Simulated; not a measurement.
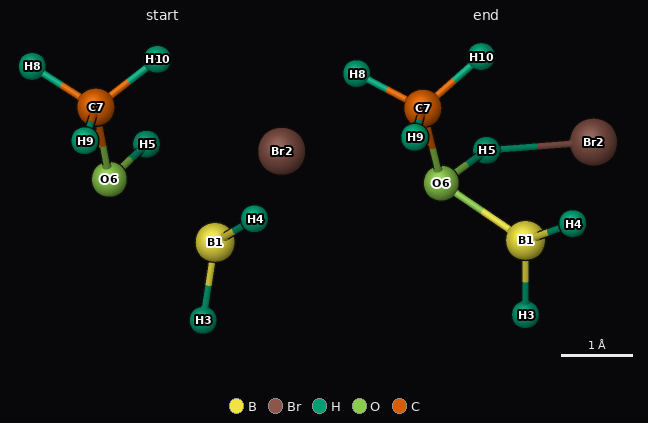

The structure of CH$_{6}$BBrO (coarse preliminary run) before (left) and after (right) a saddle-point search, at one scale.

A ball-and-stick model, seen from a free direction.

The reaction that was planned forms B1–O6, Br2–H5 and breaks B1–Br2, H5–O6 (atoms numbered from 1 in input order).

Method: RKS PBE0-D4/def2-SVP.

The input:
```yaml
crystal:
  periodic: [false, false, false]
  atoms:
    - {symbol: B, position_ang: [-1.139048, 0.114069, -0.784852]}
    - {symbol: Br, position_ang: [0.458896, 0.113025, -2.548402]}
    - {symbol: H, position_ang: [-1.903618, 1.003815, -1.025632]}
    - {symbol: H, position_ang: [-1.374011, -1.034711, -0.524543]}
    - {symbol: H, position_ang: [0.801748, 0.859353, -0.733451]}
    - {symbol: O, position_ang: [0.084011, 0.722570, 0.303285]}
    - {symbol: C, position_ang: [0.659846, -0.258637, 1.153430]}
    - {symbol: H, position_ang: [1.494611, 0.198279, 1.704126]}
    - {symbol: H, position_ang: [-0.104403, -0.587450, 1.871614]}
    - {symbol: H, position_ang: [1.021968, -1.130314, 0.584526]}
basis:
  gaussian: {orbitals: def2-SVP}
hamiltonian: {xc: pbe0, dispersion: d4}
saddle:
  f_tol: 0.04
  max_steps: 70
  order_check: false
  mode_guess:
    - [0.0288, 0.3489, 1.3641]
    - [0.8436, 0.3742, 0.1700]
    - [0.0000, 0.0000, 0.0000]
    - [0.0000, 0.0000, 0.0000]
    - [0.3938, -0.2668, -1.7285]
    - [-1.2662, -0.4563, 0.1944]
    - [0.0000, 0.0000, 0.0000]
    - [0.0000, 0.0000, 0.0000]
    - [0.0000, 0.0000, 0.0000]
    - [0.0000, 0.0000, 0.0000]
```

Question: What changed between the two?

Answer: The search converged after 17 steps with a largest force component of 0.0023 eV/Å and a curvature of −8.54 eV/Å² along the mode that it followed. The largest move after the best rigid fit is that of H5, 0.25 Å. Largest moves by element: H 0.25 Å, Br 0.21 Å, B 0.21 Å, O 0.13 Å, C 0.05 Å. Some distances before and after: Br2–H5 1.992 → 1.637 Å, B1–O6 1.746 → 1.453 Å, B1–C7 2.671 → 2.470 Å, Br2–O6 2.940 → 2.767 Å. New bonds form: B1–O6 (1.75 → 1.45 Å), Br2–H5 (1.99 → 1.64 Å). Bond angles that change, for instance: H3–B1–H4 129.0° → 124.3°.

Time and hardware: the run behind this (10 atoms in its input) took 65 s on 4 threads (processor not recorded). The program was a development build.
